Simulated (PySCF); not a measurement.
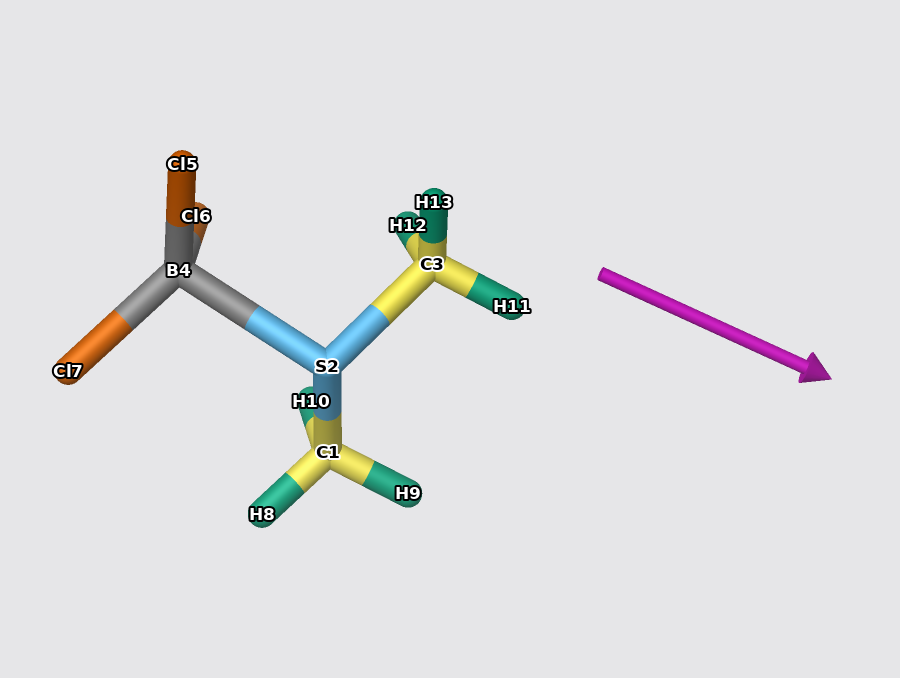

The arrow beside the molecule shows the direction of the dipole moment, from the negative to the positive end (its length means nothing). The geometry was computed by an optimisation with GFN2-xTB. No frequency run is at hand to confirm it as a minimum. Level of theory: ωB97X-D/def2-SVPD, gas phase (PySCF 2.14.0).

How large is the dipole moment?

Answer. 5.81 D; it points from the side of Cl5, Cl7 to the side of H9, H11 (the outermost atoms at the two ends).

The geometry is semi-empirical. Around B such bond lengths and angles can be off by a tenth of an ångström or more and by several degrees, and values that hang on the shape move with them.

Timing: the TDDFT wB97X-D/def2-SVPD run behind this (13 atoms in its input) took 76 s of wall time on one thread (processor not recorded).
